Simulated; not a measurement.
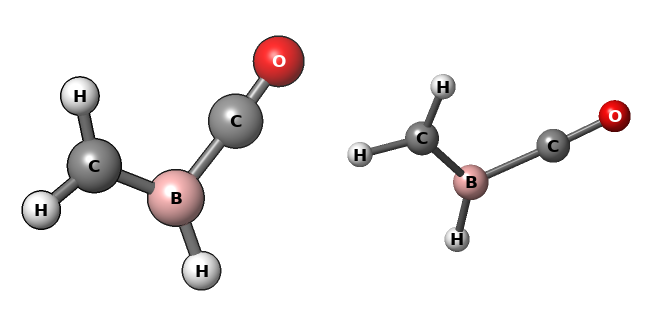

The picture comes from a calculation with the program.

Both panels show the same species.

### Give the formula.

C₂H₃BO, 7 atoms: 2 carbon, 3 hydrogen, 1 boron and 1 oxygen.

### How many sets of symmetry-equivalent atoms are there?

7: 1 C, 1 C, 1 B, 1 O, 1 H, 1 H, 1 H.

### Give the symmetry (Schoenflies symbol).

Cs.

### How many bonds of each kind are drawn?

2 C–B, 2 C–H, 1 B–H, 1 C–O. Sticks follow a distance rule.

Time and hardware: the PBE0-D4/def2-TZVP run behind this (7 atoms in its input) took 14 s (wall time) on 2 threads of Arm Neoverse V2. The host was shared, and the program was a development build.
